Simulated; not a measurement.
# La on Al(111): change of the work function, part 2 of 4

How does La on the fcc site change the work function of Al(111) as the layer fills?

Plane-wave DFT, PBE, built-in PAW.

So far, work function, upper face (eV): step 2 (the clean slab) 4.02.

### Step 3. Adsorbate added, k-mesh 4×4×1, coverage 0.111 ML

System of this step: La/Al(111). The cell holds 37 atoms: 36 Al and 1 La. Cell: a = 8.591 Å, b = 8.591 Å, c = 27.904 Å, α = 90.0°, β = 90.0°, γ = 60.0°. Vacuum lies along c.

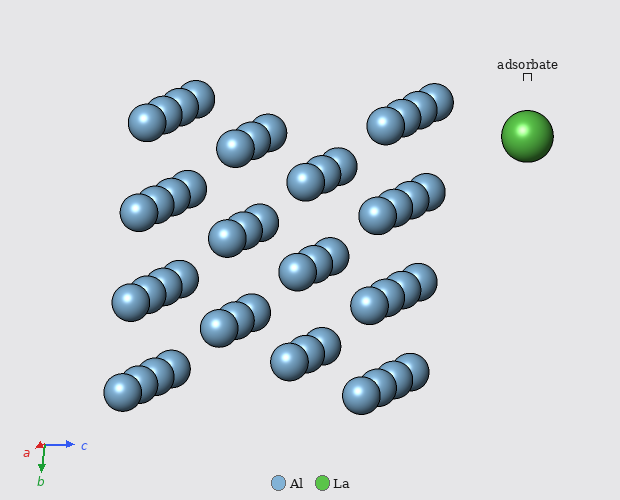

The cell of this step (aluminium light blue, lanthanum green). Some periodic images of atoms are drawn too.

The clean slab as it ended is repeated in the plane and the adsorbate is set on one face; the cell's size fixes the coverage, and the k-mesh shrinks with it to keep the sampling density about even. Adsorbate and upper layers relax, since the dipole depends on the height.

Contents of input.yaml:

```yaml
crystal:
  lattice:
    - [8.5913473915, 0.0, 0.0]
    - [4.2956736957, 7.4403250937, 0.0]
    - [0.0, 0.0, 27.9036684952]
  atoms:
    - { symbol: Al, position: [0.0, 0.0, 0.3225382355] }
    - { symbol: Al, position: [0.1111111111, 0.1111111111, 0.4063361272] }
    - { symbol: Al, position: [0.2222222222, 0.2222222222, 0.4882497696] }
    - { symbol: Al, position: [0.0, 0.0, 0.5718786497] }
    - { symbol: Al, position: [0.0, 0.3333333333, 0.3225382355] }
    - { symbol: Al, position: [0.1111111111, 0.4444444444, 0.4063361272] }
    - { symbol: Al, position: [0.2222222222, 0.5555555556, 0.4882497696] }
    - { symbol: Al, position: [0.0, 0.3333333333, 0.5718786497] }
    - { symbol: Al, position: [0.0, 0.6666666667, 0.3225382355] }
    - { symbol: Al, position: [0.1111111111, 0.7777777778, 0.4063361272] }
    - { symbol: Al, position: [0.2222222222, 0.8888888889, 0.4882497696] }
    - { symbol: Al, position: [0.0, 0.6666666667, 0.5718786497] }
    - { symbol: Al, position: [0.3333333333, 0.0, 0.3225382355] }
    - { symbol: Al, position: [0.4444444444, 0.1111111111, 0.4063361272] }
    - { symbol: Al, position: [0.5555555556, 0.2222222222, 0.4882497696] }
    - { symbol: Al, position: [0.3333333333, 0.0, 0.5718786497] }
    - { symbol: Al, position: [0.3333333333, 0.3333333333, 0.3225382355] }
    - { symbol: Al, position: [0.4444444444, 0.4444444444, 0.4063361272] }
    - { symbol: Al, position: [0.5555555556, 0.5555555556, 0.4882497696] }
    - { symbol: Al, position: [0.3333333333, 0.3333333333, 0.5718786497] }
    - { symbol: Al, position: [0.3333333333, 0.6666666667, 0.3225382355] }
    - { symbol: Al, position: [0.4444444444, 0.7777777778, 0.4063361272] }
    - { symbol: Al, position: [0.5555555556, 0.8888888889, 0.4882497696] }
    - { symbol: Al, position: [0.3333333333, 0.6666666667, 0.5718786497] }
    - { symbol: Al, position: [0.6666666667, 0.0, 0.3225382355] }
    - { symbol: Al, position: [0.7777777778, 0.1111111111, 0.4063361272] }
    - { symbol: Al, position: [0.8888888889, 0.2222222222, 0.4882497696] }
    - { symbol: Al, position: [0.6666666667, 0.0, 0.5718786497] }
    - { symbol: Al, position: [0.6666666667, 0.3333333333, 0.3225382355] }
    - { symbol: Al, position: [0.7777777778, 0.4444444444, 0.4063361272] }
    - { symbol: Al, position: [0.8888888889, 0.5555555556, 0.4882497696] }
    - { symbol: Al, position: [0.6666666667, 0.3333333333, 0.5718786497] }
    - { symbol: Al, position: [0.6666666667, 0.6666666667, 0.3225382355] }
    - { symbol: Al, position: [0.7777777778, 0.7777777778, 0.4063361272] }
    - { symbol: Al, position: [0.8888888889, 0.8888888889, 0.4882497696] }
    - { symbol: Al, position: [0.6666666667, 0.6666666667, 0.5718786497] }
    - { symbol: La, position: [0.1111111111, 0.1111111111, 0.6774617645] }
kpoints:
  mp_grid: { grid: [4, 4, 1] }
hamiltonian:
  xc: pbe
scf:
  occupations: { method: fermi_dirac, width: 0.1 }
  convergence: { dr2_threshold: 1.0e-08 }
efield:
  axis: 3
  dipole_correction: true
  ramp_position: 0.97
  ramp_width: 0.06
relax:
  f_tol: 0.02
  max_steps: 60
  constraints:
    - { sites: [0, 1, 4, 5, 8, 9, 12, 13, 16, 17, 20, 21, 24, 25, 28, 29, 32, 33] }
output:
  write_potential: true
  write_density: true
  volumetric_format: npy
```

On the command line:

```console
> dft run input.yaml --threads 2 --pin off --max-ram 4096MiB --backend cpu --events-out ev --progress --plain --runs-dir out
```

Numbers of over 12 decimals in the logs are rounded to 6 here.

What it wrote:

```text
[...]
Crystal: 37 atoms, lattice volume = 1783.670 Å³
Basis set: ecut = 420 eV, 34827 PW (Γ), exchange–correlation on 120×120×384 points (8 copies of the dense FFT grid, shifted against one another)
Bands: 97, of which v1, the nominal top of the filled ones, is band 60 counted from 1 (59 counted from 0)
Symmetry: 6 space group operations
[...]
k-points: 4 of 16 (time reversal used)
[...]
SCF iter   1: F=—  HF=-25592.754313 eV  |F-HF|=—  |Δ(HF+E_count)|=         —  Δρ=9.28e-3  dr2=1.32e1  ethr=1.77e-3  p=0.676 e·Å  D=6.86e-2 V/Å  ΔV_dip=-1.91 eV  dr2_dipole=5.01e0  V_vac-E_F(+/−)=2.11/4.02 eV  ⟨swp⟩=17.5  Hψ=3102  notcnv=0  defer=2
[...]
SCF iter  13: F=-25592.535645 eV  HF=-25592.535645 eV  |F-HF|=4.46e-9  |Δ(HF+E_count)|=   2.09e-8  Δρ=3.25e-7  dr2=5.48e-9  ethr=8.40e-12  p=0.556 e·Å  D=5.64e-2 V/Å  ΔV_dip=-1.57 eV  dr2_dipole=1.79e-9  V_vac-E_F(+/−)=2.44/4.01 eV  ⟨swp⟩=10.0  Hψ=2943  notcnv=0
SCF 1 converged in 13 iterations: F = -25592.535645 eV  dr2 = 5.48e-9
[...]
relax step   1: F+E_penalty+E_count = -25592.53564544 eV  Δ(F+E_penalty+E_count) = +0.000e0 eV  max|allowed force component| = 2.079e0 eV/Å  Δτ_max = 0.0000 Å  (13 SCF iters, accepted)
[...]
SCF iter   1: F=—  HF=-25592.976550 eV  |F-HF|=—  |Δ(HF+E_count)|=         —  Δρ=2.04e-3  dr2=3.21e-1  ethr=2.12e-4  p=0.556 e·Å  D=5.64e-2 V/Å  ΔV_dip=-1.57 eV  dr2_dipole=4.17e-2  V_vac-E_F(+/−)=2.46/4.03 eV  ⟨swp⟩=1.0  Hψ=1297  notcnv=0
[...]
eigensolver tolerance schedule calibrated: the retry pair's looser diagonalisation under-reported the residual by θ = 0.21 (0.18/decade); ethr = c·dr2/N_el runs at the constant in force after the calibration composes with the one it found (an armed cap, an earlier calibration), c = 3.0e-2
[...]
SCF iter   2: F=—  HF=-25592.956869 eV  |F-HF|=—  |Δ(HF+E_count)|=   1.97e-2  Δρ=3.37e-3  dr2=2.85e-1  ethr=8.09e-5  p=0.580 e·Å  D=5.88e-2 V/Å  ΔV_dip=-1.64 eV  dr2_dipole=2.33e-2  V_vac-E_F(+/−)=2.40/4.04 eV  ⟨swp⟩=2.5  Hψ=772  notcnv=0
[...]
SCF iter  11: F=-25592.942239 eV  HF=-25592.942239 eV  |F-HF|=1.15e-9  |Δ(HF+E_count)|=   1.36e-9  Δρ=2.09e-7  dr2=2.26e-9  ethr=2.52e-12  p=0.581 e·Å  D=5.89e-2 V/Å  ΔV_dip=-1.64 eV  dr2_dipole=6.81e-11  V_vac-E_F(+/−)=2.38/4.03 eV  ⟨swp⟩=10.8  Hψ=2649  notcnv=0
SCF 2 converged in 11 iterations: F = -25592.942239 eV  dr2 = 2.26e-9
relax step   2: F+E_penalty+E_count = -25592.94223866 eV  Δ(F+E_penalty+E_count) = -4.066e-1 eV  max|allowed force component| = 1.633e0 eV/Å  Δτ_max = 0.1948 Å  (11 SCF iters, accepted)
SCF iter   1: F=—  HF=-25593.239197 eV  |F-HF|=—  |Δ(HF+E_count)|=         —  Δρ=2.28e-3  dr2=5.87e-1  ethr=2.64e-3  p=0.581 e·Å  D=5.89e-2 V/Å  ΔV_dip=-1.64 eV  dr2_dipole=1.06e-1  V_vac-E_F(+/−)=2.41/4.05 eV  ⟨swp⟩=3.0  Hψ=818  notcnv=0
[...]
SCF iter   9: F=-25593.189513 eV  HF=-25593.189513 eV  |F-HF|=5.58e-9  |Δ(HF+E_count)|=   5.02e-8  Δρ=3.02e-7  dr2=4.96e-9  ethr=8.40e-12  p=0.592 e·Å  D=6.01e-2 V/Å  ΔV_dip=-1.68 eV  dr2_dipole=3.48e-10  V_vac-E_F(+/−)=2.36/4.04 eV  ⟨swp⟩=11.5  Hψ=2823  notcnv=0
SCF 3 converged in 9 iterations: F = -25593.189513 eV  dr2 = 4.96e-9
[...]
relax step   3: F+E_penalty+E_count = -25593.18951339 eV  Δ(F+E_penalty+E_count) = -2.473e-1 eV  max|allowed force component| = 5.514e-1 eV/Å  Δτ_max = 0.1955 Å  (9 SCF iters, accepted)
[...]
relax step   4: F+E_penalty+E_count = -25593.27674128 eV  Δ(F+E_penalty+E_count) = -8.723e-2 eV  max|allowed force component| = 1.924e-1 eV/Å  Δτ_max = 0.1998 Å  (9 SCF iters, accepted)
[...]
relax step   5: F+E_penalty+E_count = -25593.28953262 eV  Δ(F+E_penalty+E_count) = -1.279e-2 eV  max|allowed force component| = 3.486e-1 eV/Å  Δτ_max = 0.1815 Å  (9 SCF iters, accepted)
[...]
relax step   6: F+E_penalty+E_count = -25593.30396463 eV  Δ(F+E_penalty+E_count) = -1.443e-2 eV  max|allowed force component| = 1.269e-1 eV/Å  Δτ_max = 0.0701 Å  (8 SCF iters, accepted)
SCF iter   1: F=—  HF=-25593.306814 eV  |F-HF|=—  |Δ(HF+E_count)|=         —  Δρ=3.05e-4  dr2=1.93e-2  ethr=5.95e-5  p=0.579 e·Å  D=5.87e-2 V/Å  ΔV_dip=-1.64 eV  dr2_dipole=3.97e-3  V_vac-E_F(+/−)=2.42/4.06 eV  ⟨swp⟩=2.8  Hψ=838  notcnv=0
[...]
SCF iter   7: F=-25593.305703 eV  HF=-25593.305703 eV  |F-HF|=1.62e-8  |Δ(HF+E_count)|=   9.81e-8  Δρ=3.80e-7  dr2=4.15e-9  ethr=8.40e-12  p=0.578 e·Å  D=5.87e-2 V/Å  ΔV_dip=-1.64 eV  dr2_dipole=2.91e-10  V_vac-E_F(+/−)=2.42/4.06 eV  ⟨swp⟩=10.8  Hψ=3126  notcnv=0
SCF 7 converged in 7 iterations: F = -25593.305703 eV  dr2 = 4.15e-9
relax step   7: F+E_penalty+E_count = -25593.30570275 eV  Δ(F+E_penalty+E_count) = -1.738e-3 eV  max|allowed force component| = 3.067e-3 eV/Å  Δτ_max = 0.0123 Å  (7 SCF iters, accepted)
NSCF: frozen V_eff on 4 k-points
[...]
SCF converged after 7 iterations
Free energy (F): -25593.305703 eV
[...]
Internal energy: -25592.706942 eV  (E = F + TS)
E sigma→0 (E₀):  -25593.006322 eV
Entropy (-TS):   -0.598761 eV (-16.183 meV/atom)
Fermi energy:    0.836815 eV
Dipole field:    D = 0.058694 V/Å  (p = 0.578554 e·Å, saw-weighted, corrected)
Work function:   Φ+ = 2.4214 eV   Φ− = 4.0591 eV
[...]
--- Forces (eV/Å), atoms counted from 1 ---
  atom   1  Al     0.02130381     0.01229976     0.00860678
  atom   2  Al     0.00000000    -0.00000000    -0.07756291
  atom   3  Al    -0.00081459    -0.00047030    -0.00078676
  atom   4  Al     0.00022615     0.00013057    -0.00157059
  atom   5  Al     0.00000000    -0.02459952     0.00860678
  atom   6  Al     0.04407265    -0.00010873     0.03255759
  atom   7  Al    -0.00265576     0.00153330    -0.00271575
  atom   8  Al     0.00000000    -0.00026113    -0.00157059
  atom   9  Al    -0.00623192     0.00359800    -0.03233056
  atom  10  Al     0.02213049    -0.03811367     0.03255759
  atom  11  Al    -0.00000000     0.00094061    -0.00078676
  atom  12  Al    -0.00145443     0.00083971    -0.00170846
  atom  13  Al    -0.02130381     0.01229976     0.00860678
  atom  14  Al     0.02194216     0.03822240     0.03255759
  atom  15  Al     0.00000000    -0.00306660    -0.00271575
  atom  16  Al    -0.00022615     0.00013057    -0.00157059
  atom  17  Al    -0.03084517    -0.01780847    -0.01457582
  atom  18  Al    -0.00000000     0.00000000     0.09952315
  atom  19  Al     0.00265576     0.00153330    -0.00271575
  atom  20  Al     0.00121562     0.00070184    -0.00092798
  atom  21  Al    -0.00000000     0.03561693    -0.01457582
  atom  22  Al    -0.02213049    -0.03811367     0.03255759
  atom  23  Al     0.00121873    -0.00070364     0.00220784
  atom  24  Al     0.00000000    -0.00140368    -0.00092798
  atom  25  Al     0.00000000    -0.00719600    -0.03233056
  atom  26  Al    -0.02194216     0.03822240     0.03255759
  atom  27  Al     0.00081459    -0.00047030    -0.00078676
  atom  28  Al     0.00000000    -0.00167943    -0.00170846
  atom  29  Al     0.03084517    -0.01780847    -0.01457582
  atom  30  Al    -0.04407265    -0.00010873     0.03255759
  atom  31  Al    -0.00000000     0.00140727     0.00220784
  atom  32  Al    -0.00121562     0.00070184    -0.00092798
  atom  33  Al     0.00623192     0.00359800    -0.03233056
  atom  34  Al     0.00000000    -0.00000000    -0.08670313
  atom  35  Al    -0.00121873    -0.00070364     0.00220784
  atom  36  Al     0.00145443     0.00083971    -0.00170846
  atom  37  La     0.00000000    -0.00000000     0.00080401
  max |Σ_I F_I| component: 2.76e-6 eV/Å
--- Band table (eV) ---
  k-point 0: bands = [... 56 lower, 0.3748, 0.3748, 0.4437, 0.4437, 0.4741, 0.4809, 0.8383, 0.8383, ... 33 higher]
  k-point 1: bands = [... 56 lower, 0.4389, 0.5219, 0.5871, 0.6155, 0.6780, 0.7485, 1.0706, 1.1581, ... 33 higher]
  k-point 2: bands = [... 56 lower, 0.7484, 0.7618, 0.8085, 0.9744, 1.0660, 1.0799, 1.3560, 1.4628, ... 33 higher]
  k-point 3: bands = [... 56 lower, 0.7604, 0.8694, 0.9146, 1.0380, 1.1006, 1.1251, 1.1990, 1.2640, ... 33 higher]
--- Relaxed structure (7 steps of the walk, 7 accepted, 0 SCFs on fresh bases) ---
  F+E_penalty+E_count = -25593.30570275 eV   max|allowed force component| = 3.067e-3 eV/Å
  atoms:
    - { symbol: Al, position: [1.111111328069972e-11, 1.1111113280699722e-11, 0.322538] }
    - { symbol: Al, position: [0.111111, 0.111111, 0.406336] }
    - { symbol: Al, position: [0.223788, 0.223788, 0.487541] }
    - { symbol: Al, position: [-0.00392443, -0.00392443, 0.568132] }
    - { symbol: Al, position: [1.1111112030448567e-11, 0.333333, 0.322538] }
    - { symbol: Al, position: [0.111111, 0.444444, 0.406336] }
    - { symbol: Al, position: [0.223973, 0.554680, 0.490885] }
    - { symbol: Al, position: [-0.00392443, 0.341182, 0.568132] }
    - { symbol: Al, position: [-2.2222168549745902e-11, 0.666667, 0.322538] }
    - { symbol: Al, position: [0.111111, 0.777778, 0.406336] }
    - { symbol: Al, position: [0.223788, 0.885758, 0.487541] }
    - { symbol: Al, position: [-0.00109845, 0.667216, 0.572626] }
    - { symbol: Al, position: [0.333333, 1.1111113280699722e-11, 0.322538] }
    - { symbol: Al, position: [0.444444, 0.111111, 0.406336] }
    - { symbol: Al, position: [0.554680, 0.223973, 0.490885] }
    - { symbol: Al, position: [0.341182, -0.00392443, 0.568132] }
    - { symbol: Al, position: [0.333333, 0.333333, 0.322538] }
    - { symbol: Al, position: [0.444444, 0.444444, 0.406336] }
    - { symbol: Al, position: [0.554680, 0.554680, 0.490885] }
    - { symbol: Al, position: [0.330994, 0.330994, 0.579080] }
    - { symbol: Al, position: [0.333333, 0.666667, 0.322538] }
    - { symbol: Al, position: [0.444444, 0.777778, 0.406336] }
    - { symbol: Al, position: [0.557677, 0.887828, 0.488046] }
    - { symbol: Al, position: [0.330994, 0.671346, 0.579080] }
    - { symbol: Al, position: [0.666667, -2.2222204306928902e-11, 0.322538] }
    - { symbol: Al, position: [0.777778, 0.111111, 0.406336] }
    - { symbol: Al, position: [0.885758, 0.223788, 0.487541] }
    - { symbol: Al, position: [0.667216, -0.00109845, 0.572626] }
    - { symbol: Al, position: [0.666667, 0.333333, 0.322538] }
    - { symbol: Al, position: [0.777778, 0.444444, 0.406336] }
    - { symbol: Al, position: [0.887828, 0.557677, 0.488046] }
    - { symbol: Al, position: [0.671346, 0.330994, 0.579080] }
    - { symbol: Al, position: [0.666667, 0.666667, 0.322538] }
    - { symbol: Al, position: [0.777778, 0.777778, 0.406336] }
    - { symbol: Al, position: [0.887828, 0.887828, 0.488046] }
    - { symbol: Al, position: [0.667216, 0.667216, 0.572626] }
    - { symbol: La, position: [0.111111, 0.111111, 0.654635] }
```

Wall time 4.9 min (2 threads of Intel Xeon Platinum 8259CL at 2.50GHz (Skylake/Cascade Lake), shared host); peak memory 2.3 GiB; 9.2 min of CPU time.

Relaxation path:

| step | energy less that of the first step (eV) | largest force component (eV/Å) |
| --- | --- | --- |
| 1 | 0.0000 | 2.0795 |
| 2 | -0.4066 | 1.6332 |
| 3 | -0.6539 | 0.5514 |
| 4 | -0.7411 | 0.1924 |
| 5 | -0.7539 | 0.3486 |
| 6 | -0.7683 | 0.1269 |
| 7 | -0.7701 | 0.0031 |

The run keeps the 6 symmetry operations that it works with, so distortions that break them were not tested.

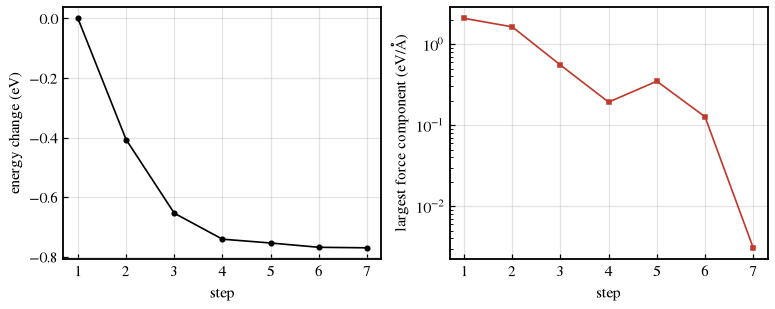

Energy and largest force along the relaxation.

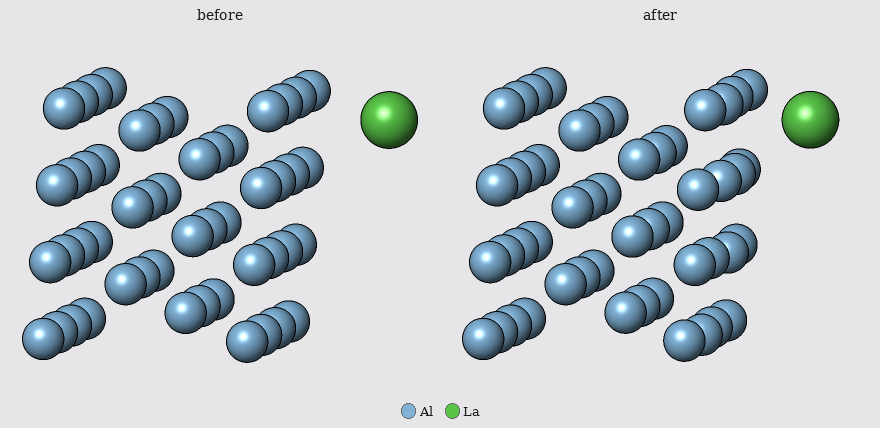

The structure before and after the relaxation, drawn at the same scale.

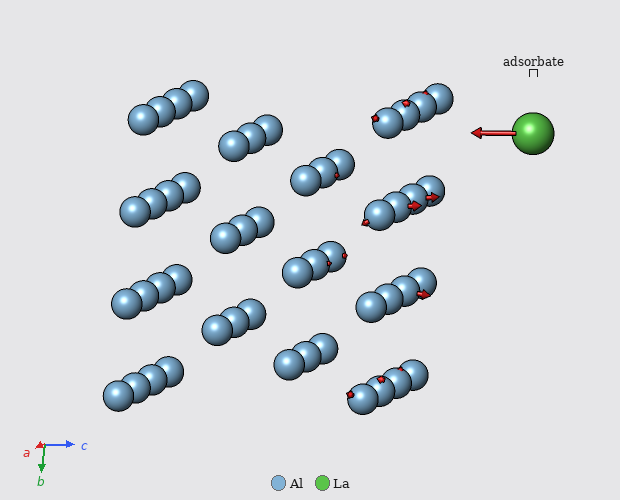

Displacements in the relaxation, exaggerated; the longest in the cell stands for 0.64 Å. Some periodic images of atoms are drawn too.

The atoms that moved most (Å):

| atom | dx | dy | dz | length |
| --- | --- | --- | --- | --- |
| La37 | 0.000 | 0.000 | -0.637 | 0.637 |
| Al32 | 0.030 | -0.017 | 0.201 | 0.204 |
| Al20 | -0.030 | -0.017 | 0.201 | 0.204 |
| Al24 | 0.000 | 0.035 | 0.201 | 0.204 |
| Al8 | 0.000 | 0.058 | -0.105 | 0.120 |
| Al4 | -0.051 | -0.029 | -0.105 | 0.120 |
| Al16 | 0.051 | -0.029 | -0.105 | 0.120 |
| Al7 | 0.011 | -0.007 | 0.074 | 0.075 |

The relaxed structure:

```xyz
37
Lattice="8.5913 0.0000 0.0000 4.2957 7.4403 0.0000 0.0000 0.0000 27.9037" Properties=species:S:1:pos:R:3
Al    0.0000    0.0000    9.0000
Al    1.4319    0.8267   11.3383
Al    2.8840    1.6651   13.6042
Al   -0.0506   -0.0292   15.8530
Al    1.4319    2.4801    9.0000
Al    2.8638    3.3068   11.3383
Al    4.3070    4.1270   13.6975
Al    1.4319    2.5385   15.8530
Al    2.8638    4.9602    9.0000
Al    4.2957    5.7869   11.3383
Al    5.7276    6.5903   13.6042
Al    2.8567    4.9643   15.9784
Al    2.8638    0.0000    9.0000
Al    4.2957    0.8267   11.3383
Al    5.7276    1.6664   13.6975
Al    2.9144   -0.0292   15.8530
Al    4.2957    2.4801    9.0000
Al    5.7276    3.3068   11.3383
Al    7.1482    4.1270   13.6975
Al    4.2655    2.4627   16.1585
Al    5.7276    4.9602    9.0000
Al    7.1595    5.7869   11.3383
Al    8.6050    6.6057   13.6183
Al    5.7276    4.9950   16.1585
Al    5.7276    0.0000    9.0000
Al    7.1595    0.8267   11.3383
Al    8.5712    1.6651   13.6042
Al    5.7276   -0.0082   15.9784
Al    7.1595    2.4801    9.0000
Al    8.5913    3.3068   11.3383
Al   10.0232    4.1493   13.6183
Al    7.1896    2.4627   16.1585
Al    8.5913    4.9602    9.0000
Al   10.0232    5.7869   11.3383
Al   11.4415    6.6057   13.6183
Al    8.5984    4.9643   15.9784
La    1.4319    0.8267   18.2667
```

Numbers from this step:

```yaml
energy_at_zero_smearing: -25593.0063 eV
work_function_upper_face: 2.421 eV
work_function_lower_face: 4.059 eV
dipole_along_the_normal: 0.5786 e·Å
step_between_the_vacuum_levels: -1.638 eV
```

Running mean over 2.338 Å of the planar mean; the ramp of the sawtooth is left out. Table of electron's electrostatic potential energy less the Fermi level by z:

| z (Å) | electron's electrostatic potential energy less the Fermi level (eV) |
| --- | --- |
| 4 | 4.06 |
| 5 | 4.05 |
| 6 | 3.96 |
| 7 | 2.96 |
| 8 | -1.33 |
| 9 | -4.38 |
| 10 | -4.56 |
| 11 | -4.59 |
| 12 | -4.70 |
| 13 | -4.69 |
| 14 | -4.58 |
| 15 | -4.48 |
| 16 | -4.37 |
| 17 | -2.35 |
| 18 | 0.332 |
| 19 | 1.03 |
| 20 | 1.96 |
| 21 | 2.35 |
| 22 | 2.41 |
| 23 | 2.42 |
| 24 | 2.42 |

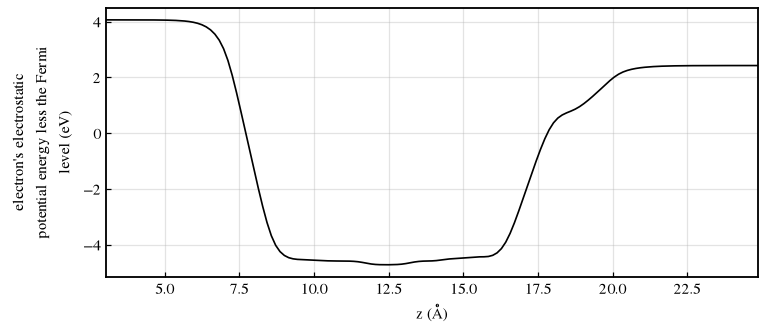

Electron's electrostatic potential energy less the Fermi level, plotted against z.

The relaxation took 7 steps and lowered the energy by 0.77 eV; the largest force on the free atoms ends at 0.0031 eV/Å.

The covered face has 2.42 eV, -1.60 eV against the clean one; the bare back face has moved by +0.04 eV, a measure of how thin the slab is.

(Continued in part 3 of 4.)

[Logs are printed without paths, hosts, clocks, repeated set-up lines and the standing remarks that a program may print on its own settings, such as how far it seeks lower states.]

[Hosts, paths, dates, database ids (printed as entryN), source tags and the programs' standing remarks are cut or masked in the printed files.]

[Maps of the electrostatic potential energy from the program leave out the sawtooth potential of an applied field or a dipole correction, so their vacuum need not be flat; planar profiles and work functions include it.]
